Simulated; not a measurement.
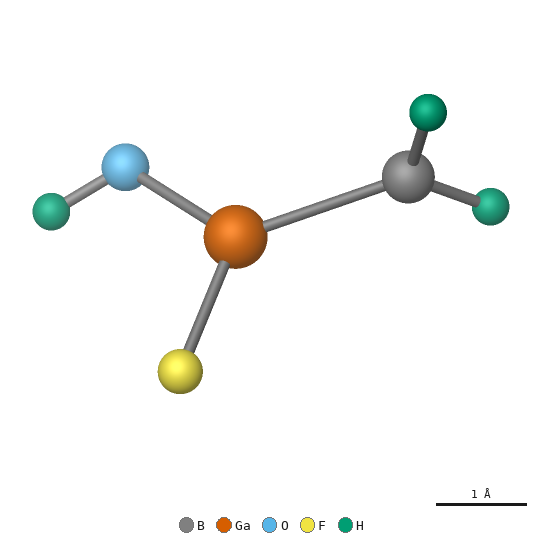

The picture shows the input geometry.

Input:

```yaml
crystal:
  periodic: [false, false, false]
  atoms:
    - {symbol: B, position_ang: [-0.974574, 1.216300, -0.311285]}
    - {symbol: Ga, position_ang: [0.142489, -0.487050, 0.060700]}
    - {symbol: O, position_ang: [1.861611, -0.580297, 0.507892]}
    - {symbol: F, position_ang: [-0.578024, -2.097699, -0.044315]}
    - {symbol: H, position_ang: [-1.055815, 1.665467, -1.413349]}
    - {symbol: H, position_ang: [-1.561609, 1.766557, 0.569360]}
    - {symbol: H, position_ang: [2.165922, -1.483278, 0.631007]}
basis:
  gaussian: {orbitals: def2-SVP}
hamiltonian: {xc: {name: r2SCAN}, dispersion: rvv10}
md: {timestep: 1 fs, n_steps: 20, ensemble: nve, temperature: 1500, initial_velocities: maxwell_boltzmann, seed: 789}
```

It was started with:

```sh
dft run in.yaml --threads 2 --pin off --events-out ev --progress --plain --max-ram 4352MiB
```

Result (its end):

```
mean field -57851.10229049 eV, -2125.9887962901 hartree, gradient 2.5e-5 eV, S^2 0.000000; 1 other end points of the search recorded, 0 dependent functions left out
the calculation of the forces begins
reference -57851.10230226 eV, -2125.9887967224 hartree; 28, 28 occupied and 61, 61 virtual orbitals, 974 factors
md step    20: t =    20.00 fs  T =   682.9 K  F+E_penalty+E_count = -57851.10229049 eV  E_kin = 0.441389 eV  conserved = -57850.66090118 eV  (29 SCF iters)
Total energy: -57851.10230226 eV, -2125.9887967224 hartree
Atom 0 at    -1.074293     1.165491    -0.190529 Å, force    -0.481600     0.517116     0.206368 eV/Å
Atom 1 at     0.174492    -0.494050    -0.045157 Å, force     1.633376    -0.643513     1.431357 eV/Å
Atom 2 at     1.976054    -0.550958     0.724949 Å, force    -3.081442     1.514614    -1.340721 eV/Å
Atom 3 at    -0.718335    -2.064896     0.052635 Å, force     0.720005     0.806807    -0.172036 eV/Å
Atom 4 at    -1.703824     1.725273    -1.088687 Å, force     0.570408    -0.497873     0.180652 eV/Å
Atom 5 at    -1.338737     1.612454     0.924814 Å, force     0.187151    -0.205570    -0.330370 eV/Å
Atom 6 at     2.274899    -1.443802     0.705575 Å, force     0.452103    -1.491581     0.024751 eV/Å
Dipole moment:    -0.058667     0.289995    -0.242248 e Å
```

Self-consistency was reached.

Cost: the run behind this (7 atoms in its input) took 93 s of wall time on 2 threads of Arm Neoverse V1. The host was shared with other jobs. The program was a development build.
